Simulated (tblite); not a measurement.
**Frequency calculation of C5H10BFSi**

System: C5H10BFSi.
Method: GFN2-xTB harmonic vibrations, gas phase (tblite 0.8.0).

It belongs to a series of runs on one base structure; here: constitutional isomer.

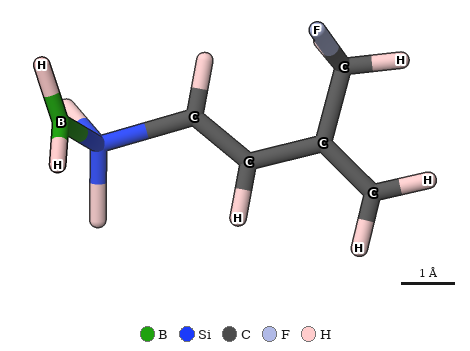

**Figure 1.** The input geometry (stick view, seen at a tilt). Bond lengths as drawn: B–H 1.17 Å, B–Si 1.96 Å, C–C 1.33 to 1.51 Å, C–F 1.38 Å, C–H 1.08 to 1.10 Å, C–Si 1.89 Å and H–Si 1.48 Å.

Input:
```
{"job": {"kind": "ir", "xc": "GFN2-xTB", "basis": "xTB"}, "charge": 0, "multiplicity": 1}
B     -2.872461    -0.960782     1.907775
Si    -1.669026     0.581648     1.914614
C     -0.169076     0.124374     0.857564
C      0.053239     0.593100    -0.371773
C      1.162647     0.244079    -1.245261
C      1.277377     0.774908    -2.463415
C      2.196137    -0.730934    -0.746237
F      1.642210    -1.966426    -0.482740
H     -3.774815    -1.035112     1.166671
H     -2.702380    -1.871034     2.622702
H     -1.108654     0.975415     3.223739
H     -2.191771     1.841622     1.351154
H      0.516993    -0.599831     1.277249
H     -0.640206     1.308001    -0.796473
H      0.560030     1.487004    -2.833808
H      2.087966     0.521991    -3.125189
H      2.977641    -0.895746    -1.494196
H      2.645388    -0.385960     0.192642
```

The first line tells a small driver script what to run in tblite; the rest is the geometry in Å.

Launch command:
```bash
OMP_NUM_THREADS=1 python <driver script> task.json out
```

The program's output:
```
mode    cm-1     km/mol
  1      26.1      2.12
  2      55.9      2.51
  3      84.0      1.07
  4      88.5      1.73
  5     125.8      0.92
  6     142.2      1.92
  7     169.4      2.60
  8     229.1      2.70
  9     306.5      1.24
 10     398.0     13.60
 11     433.5     33.79
 12     461.8      2.64
 13     563.4     30.26
 14     575.7      8.47
 15     656.0    158.02
 16     674.2     25.42
 17     688.1     18.70
 18     690.9     50.12
 19     747.0     33.86
 20     772.0     10.00
 21     801.3     16.46
 22     840.3    243.62
 23     871.0      6.49
 24     891.9     27.14
 25     952.9      0.33
 26     981.2      2.83
 27    1007.5      5.72
 28    1027.6     79.59
 29    1186.9     39.79
 30    1201.0      1.23
 31    1213.7      7.69
 32    1294.5     13.54
 33    1309.7      1.71
 34    1312.9      4.67
 35    1412.8      0.89
 36    1443.2      1.53
 37    1627.0      3.97
 38    1663.5      6.73
 39    2143.9    469.14
 40    2166.9    241.75
 41    2644.3     72.04
 42    2673.7    111.92
 43    2926.4     27.69
 44    2956.6     35.30
 45    3044.7      5.92
 46    3052.6     59.92
 47    3107.0     12.11
 48    3134.4     40.32
```

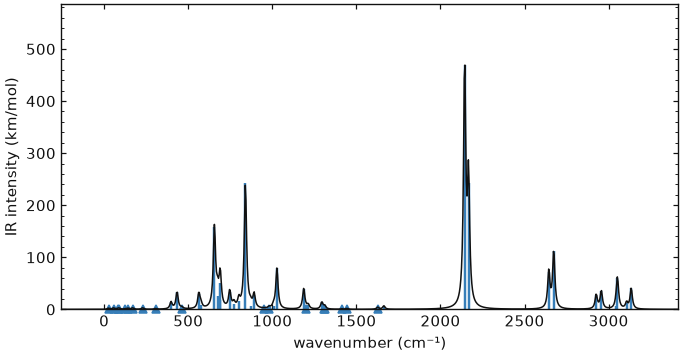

**Figure 2.** Harmonic infrared spectrum, unscaled: sticks (degenerate modes added up, dark ones marked on the axis) with a Lorentzian envelope of 16 cm⁻¹ full width, scaled to the tallest stick. 48 modes from 26 to 3134 cm⁻¹, none imaginary. The strongest line is at 2144 cm⁻¹ (469 km/mol).

Results in brief:

```json
{"quantity": "outcome", "value": "converged"}
{"quantity": "total energy", "value": "−636.9305 eV"}
{"quantity": "zero-point energy", "value": "81.1680 kcal/mol"}
{"quantity": "hardware", "value": "1 CPU thread, shared host"}
{"quantity": "wall time", "value": "1.1 s"}
{"quantity": "peak memory", "value": "0.18 GiB"}
```

Hardware: one thread of Arm Neoverse N1. The machine was shared with other jobs.
